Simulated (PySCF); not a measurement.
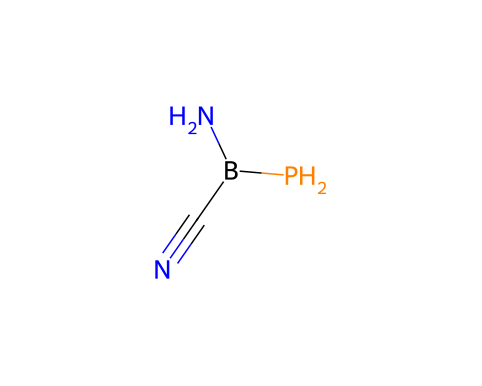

The drawing above gives the connectivity. The computed structure is the end point of a PBE0-D3(BJ)/def2-SVP optimisation. No frequency run is at hand to confirm it as a minimum.

Describe the 3D structure.

Formula CH4BN2P. As SMILES it reads `N#CB(N)P`. It has no ring. Among its groups: nitrile. The point group is C1. Coordination: 1 C linear; 1 B trigonal planar; 1 N trigonal planar; 1 P trigonal pyramidal.

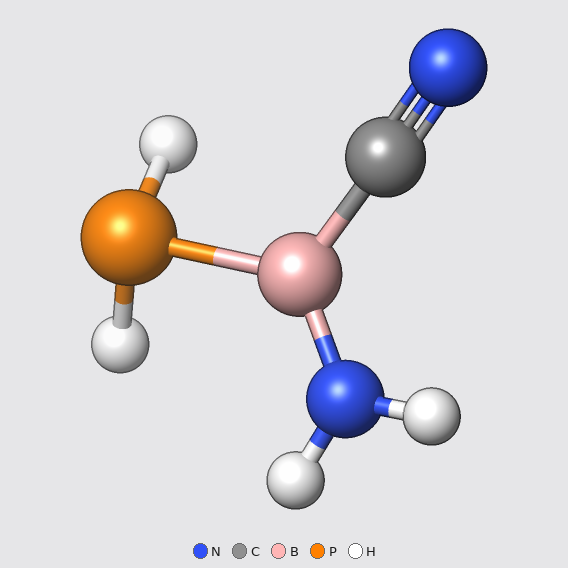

The PBE0-D3(BJ)/def2-SVP geometry optimisation behind this (9 atoms in its input) needed 23 s on one thread (processor not recorded).
